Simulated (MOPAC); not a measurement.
Energy and gradient calculation of SnHBrCl

System: SnHBrCl, multiplicity 2.
Method: PM6-D3H4, unrestricted, dispersion D3H4 (MOPAC 23.2.5).

The geometry comes from this level: GFN2-xTB.

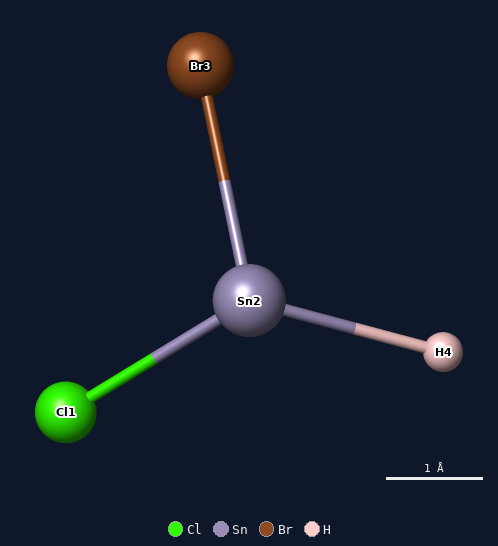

**Figure 1.** The structure (ball-and-stick view, seen on its broad side; atoms are numbered from 1 in the order of the input). Sticks mark near contacts. Bond lengths as drawn: Br–Sn 2.57 Å, Cl–Sn 2.41 Å and H–Sn 2.17 Å.

**Input file (input.mop)**
```
PM6-D3H4 BONDS UHF 1SCF GRADIENTS DISP AUX(PRECISION=6) T=10M THREADS=1
job BrClHSn
[Cl][SnH][Br]
Cl    -2.295950 +1    -0.037380 +1    -0.097340 +1
Sn     0.069290 +1     0.062950 +1    -0.527460 +1
Br     1.000470 +1    -1.895800 +1     0.854150 +1
H      1.226190 +1     1.870230 +1    -0.229350 +1
```

Run on 1 thread of Intel Xeon @ 2.50GHz (Skylake/Cascade Lake), 64 GiB of memory available, shared host.

Run as:
```bash
mopac input.mop
```

**Log**
```
MOPAC v23.2.5
PM6-D3H4 CALCULATION RESULTS

 *  PM6-D3H4   - CORRECT DISPERSION AND HYDROGEN BOND TERMS USING THE D3H4 METHOD
 *  UHF        - UNRESTRICTED HARTREE-FOCK CALCULATION
 *  1SCF       - DO 1 SCF AND THEN STOP
 *  THREADS=1  - MULTI-THREADING NOT USED
 *  AUX        - OUTPUT AUXILIARY INFORMATION
 *  GRADIENTS  - ALL GRADIENTS TO BE PRINTED
 *  DISP       - PRINT DISPERSION AND HYDROGEN BOND ENERGIES
 *  BONDS      - FINAL BOND-ORDER MATRIX TO BE PRINTED
PM6-D3H4 BONDS UHF 1SCF GRADIENTS DISP AUX(PRECISION=6) T=10M THREADS=1
 job BrClHSn
 [Cl][SnH][Br]
   ATOM   CHEMICAL          X               Y               Z
  NUMBER   SYMBOL      (ANGSTROMS)     (ANGSTROMS)     (ANGSTROMS)

     1      Cl         -2.29595000  *  -0.03738000  *  -0.09734000  *
     2      Sn          0.06929000  *   0.06295000  *  -0.52746000  *
     3      Br          1.00047000  *  -1.89580000  *   0.85415000  *
     4       H          1.22619000  *   1.87023000  *  -0.22935000  *

          CARTESIAN COORDINATES

    NO.       ATOM           X           Y           Z

     1        Cl         -2.2959     -0.0374     -0.0973
     2        Sn          0.0693      0.0629     -0.5275
     3        Br          1.0005     -1.8958      0.8542
     4         H          1.2262      1.8702     -0.2293

           Empirical Formula: H Cl Sn Br  =     4 atoms

      MOLECULAR POINT GROUP   :   C1

          UHF CALCULATION, NO. OF ALPHA ELECTRONS =   10
                           NO. OF BETA  ELECTRONS =    9

 -------------------------------------------------------------------------------
 PM6-D3H4 BONDS UHF 1SCF GRADIENTS DISP AUX(PRECISION=6) T=10M THREADS=1
 job BrClHSn
 [Cl][SnH][Br]

     1SCF WAS SPECIFIED, SO BFGS WAS NOT USED
     SCF FIELD WAS ACHIEVED

                              PM6-D3H4 CALCULATION

          FINAL HEAT OF FORMATION =         10.07576 KCAL/MOL =      42.15700 KJ/MOL

          TOTAL ENERGY            =     -13140.26113 KCAL/MOL = ELECTRONIC ENERGY + CORE-CORE REPULSION
          ENERGY OF ATOMS         =      13150.59058 KCAL/MOL
                              SUM =         10.32945 KCAL/MOL
          DISPERSION ENERGY       =         -0.25369 KCAL/MOL
                              SUM =         10.07576 KCAL/MOL = FINAL HEAT OF FORMATION

          TOTAL ENERGY            =       -569.81565 EV
          ELECTRONIC ENERGY       =      -1084.37517 EV
          CORE-CORE REPULSION     =        514.55952 EV
          COSMO AREA              =        131.04 SQUARE ANGSTROMS
          COSMO VOLUME            =        123.37 CUBIC ANGSTROMS

          GRADIENT NORM           =         58.96946          =       29.48473 PER ATOM
          IONIZATION POTENTIAL    =          8.794898 EV
          ALPHA SOMO LUMO (EV)    =         -8.795 -1.566
          BETA  SOMO LUMO (EV)    =        -10.162 -2.492
          NO. OF ALPHA ELECTRONS  =         10
          NO. OF BETA  ELECTRONS  =          9
          MOLECULAR WEIGHT        =        235.0549         POINT GROUP:  C1

          MOLECULAR DIMENSIONS (Angstroms)

            Atom       Atom       Distance
            H     4   Cl     1     4.00773
           Br     3   Cl     1     3.36165
            H     4   Sn     2     0.65712

          SCF CALCULATIONS        =          1

          WALL-CLOCK TIME         =      0.016 SECONDS
          COMPUTATION TIME        =      0.017 SECONDS

          LARGEST ATOMIC GRADIENTS

          Atom     Label                     Cartesian Gradients           Cartesian Coordinates       |Gradient|
                                           X          Y          Z        X          Y          Z

             4       H                  25.191     35.291      3.972    1.22619    1.87023   -0.22935     43.541
             2      Sn                 -13.406    -14.941    -17.106    0.06929    0.06295   -0.52746     26.374
             3      Br                   7.925    -17.284     11.059    1.00047   -1.89580    0.85415     21.996
             1      Cl                 -19.709     -3.067      2.074   -2.29595   -0.03738   -0.09734     20.054

       FINAL  POINT  AND  DERIVATIVES

   PARAMETER     ATOM    TYPE            VALUE        GRADIENT
      1          1 Cl    CARTESIAN X    -2.295950    -19.709243  KCAL/ANGSTROM
      2          1 Cl    CARTESIAN Y    -0.037380     -3.066541  KCAL/ANGSTROM
      3          1 Cl    CARTESIAN Z    -0.097340      2.074465  KCAL/ANGSTROM
      4          2 Sn    CARTESIAN X     0.069290    -13.406434  KCAL/ANGSTROM
      5          2 Sn    CARTESIAN Y     0.062950    -14.941349  KCAL/ANGSTROM
      6          2 Sn    CARTESIAN Z    -0.527460    -17.105572  KCAL/ANGSTROM
      7          3 Br    CARTESIAN X     1.000470      7.925119  KCAL/ANGSTROM
      8          3 Br    CARTESIAN Y    -1.895800    -17.283527  KCAL/ANGSTROM
      9          3 Br    CARTESIAN Z     0.854150     11.059258  KCAL/ANGSTROM
     10          4  H    CARTESIAN X     1.226190     25.190558  KCAL/ANGSTROM
     11          4  H    CARTESIAN Y     1.870230     35.291417  KCAL/ANGSTROM
     12          4  H    CARTESIAN Z    -0.229350      3.971849  KCAL/ANGSTROM

   ATOM   CHEMICAL          X               Y               Z
  NUMBER   SYMBOL      (ANGSTROMS)     (ANGSTROMS)     (ANGSTROMS)

     1      Cl         -2.29595000  *  -0.03738000  *  -0.09734000  *
     2      Sn          0.06929000  *   0.06295000  *  -0.52746000  *
     3      Br          1.00047000  *  -1.89580000  *   0.85415000  *
     4       H          1.22619000  *   1.87023000  *  -0.22935000  *

                             CARTESIAN COORDINATES

   1   Cl       -2.295950000    -0.037380000    -0.097340000
   2   Sn        0.069290000     0.062950000    -0.527460000
   3   Br        1.000470000    -1.895800000     0.854150000
   4    H        1.226190000     1.870230000    -0.229350000

           Empirical Formula: H Cl Sn Br  =     4 atoms

      MOLECULAR POINT GROUP   :   C1

          ALPHA EIGENVALUES
 -27.65189 -26.74685 -16.45218 -13.34088 -12.79603 -11.65020 -11.28084 -10.92045
 -10.78661  -8.79490  -1.56596  -0.69783  -0.25368  91.45758  91.64008  91.69546
  92.38121  92.38189 114.85543 114.93706 115.01574 115.48973 115.49437

           BETA EIGENVALUES
 -27.20283 -26.32405 -15.94849 -12.83473 -11.75721 -11.53010 -10.83611 -10.79168
 -10.16241  -2.49247  -0.90640  -0.38889   2.11205  91.58176  91.75330  91.78262
  92.41337  92.41384 115.14357 115.22106 115.25502 115.58335 115.58649

              NET ATOMIC CHARGES AND DIPOLE CONTRIBUTIONS

  ATOM NO.   TYPE          CHARGE      No. of ELECS.   s-Pop       p-Pop       d-Pop
    1         Cl          -0.403082        7.4031     1.99713     5.40433     0.00163
    2         Sn           0.747950        3.2521     1.73279     1.51926
    3         Br          -0.370379        7.3704     1.99134     5.37669     0.00234
    4          H           0.025512        0.9745     0.97449
 DIPOLE           X         Y         Z       TOTAL
 POINT-CHG.     3.064     3.900    -3.254     5.932
 HYBRID        -0.989    -1.114     1.499     2.113
 SUM            2.076     2.787    -1.755     3.893

          ATOMIC ORBITAL ELECTRON POPULATIONS

     Atom    s        px        py        pz      x^2-y^2     xz        z^2       yz        xy
    1 Cl   1.99713   1.49360   1.97079   1.93995   0.00077   0.00031   0.00025   0.00001   0.00030
    2 Sn   1.73279   0.55522   0.57359   0.39046
    3 Br   1.99134   1.89933   1.67398   1.80338   0.00046   0.00028   0.00018   0.00090   0.00053
    4  H   0.97449

                    (SZ)    =    0.500000
                    (S**2)  =    0.816850

          ATOMIC ORBITAL SPIN POPULATIONS

    Atom   Total    s     px     py     pz   x^2-y^2  xz     z^2    yz     xy
         Atomic
    1 Cl  0.0886  0.000  0.062 -0.001  0.027 -0.000  0.000 -0.000 -0.000 -0.000
    2 Sn  0.1715  0.148 -0.055 -0.103  0.182
    3 Br  0.0922 -0.000  0.015 -0.002  0.078 -0.000  0.000  0.000  0.000 -0.000
    4  H  0.6477  0.648

          BONDING CONTRIBUTION OF EACH ALPHA M.O.

  0.0333  0.0225  0.3206  0.6346  0.6009  0.1080  0.0768  0.0896  0.0471  0.2899
 -0.6874 -0.7489 -0.7809 -0.0018 -0.0003 -0.0004 -0.0000 -0.0000 -0.0024 -0.0006
 -0.0005 -0.0000 -0.0000

          BONDING CONTRIBUTION OF EACH BETA  M.O.

  0.0363  0.0284  0.5745  0.7507  0.2397  0.1512  0.0899  0.1407  0.4819 -0.4545
 -0.7352 -0.7658 -0.5320 -0.0016 -0.0001 -0.0005 -0.0000 -0.0000 -0.0014 -0.0006
 -0.0012 -0.0000 -0.0001

            (VALENCIES)   BOND ORDERS

     1 Cl     (0.921)     2 Sn 0.844     3 Br 0.028

     2 Sn     (2.525)     3 Br 0.876     1 Cl 0.844     4  H 0.440

     3 Br     (0.956)     2 Sn 0.876     1 Cl 0.028

     4  H     (0.999)     2 Sn 0.440

 *                    *
 * JOB ENDED NORMALLY *
 *                    *

 TOTAL JOB TIME:             0.02 SECONDS

 == MOPAC DONE ==
```

**Summary**

- outcome: converged
- total energy: −20.940339 hartree
- dispersion energy: −0.000404 hartree
- heat of formation: 10.08 kcal/mol
- basis functions: 23
- largest force: 1.888 eV/Å
- ⟨S²⟩: 0.817
- dipole moment: 3.89 D
- peak memory: 0.12 GiB

**Remarks**

MOPAC's energies along a path are heats of formation.
